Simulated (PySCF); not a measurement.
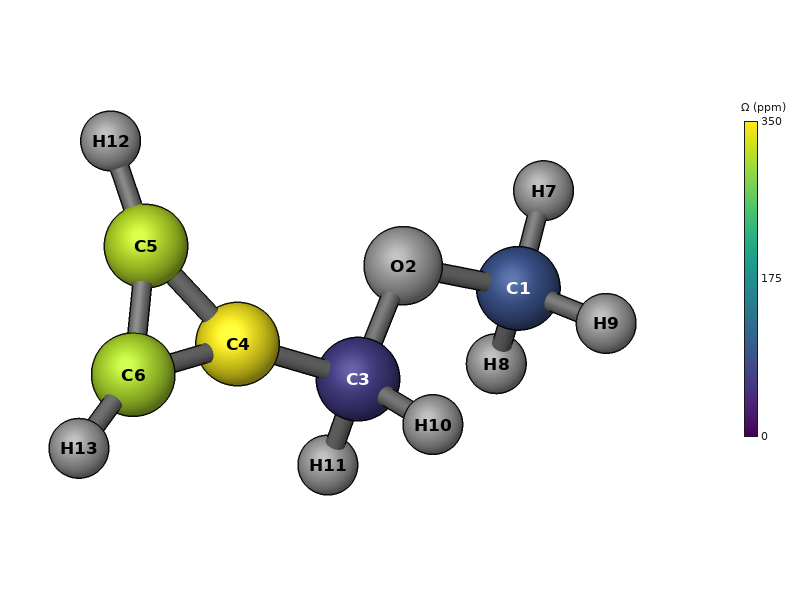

The C atoms are coloured by the span of their shielding tensor. State: charge +1, singlet. The geometry was computed by an optimisation with PBE0-D3(BJ)/def2-SVP. No frequency run is at hand to confirm it as a minimum. Method: GIAO PBE0/pcSseg-1 NMR shielding, non-relativistic, IEF-PCM acetonitrile (PySCF 2.14.0). Principal shieldings σ11 ≤ σ22 ≤ σ33, span Ω = σ33 − σ11, skew κ = 3(σiso − σ22)/Ω.

**Which C atom has the most anisotropic shielding?**

C4, with a span of 344 ppm.

Give the shielding tensors of the C atoms.

```tsv
atom	σ11	σ22	σ33	σiso	Ω	κ
C1	94.6	95.3	182.9	124.3	88.3	0.99
C3	91.1	102.3	153.3	115.6	62.2	0.64
C4	−155.6	−54.0	188.5	−7.1	344.2	0.41
C5	−107.9	−74.7	204.4	7.3	312.3	0.79
C6	−110.8	−53.4	197.1	11.0	307.9	0.63
```

Shieldings and span in ppm.

Time and hardware: the PBE0/pcSseg-1 NMR shielding run behind this (13 atoms in its input) needed 22 s (wall time) on one thread (processor not recorded).
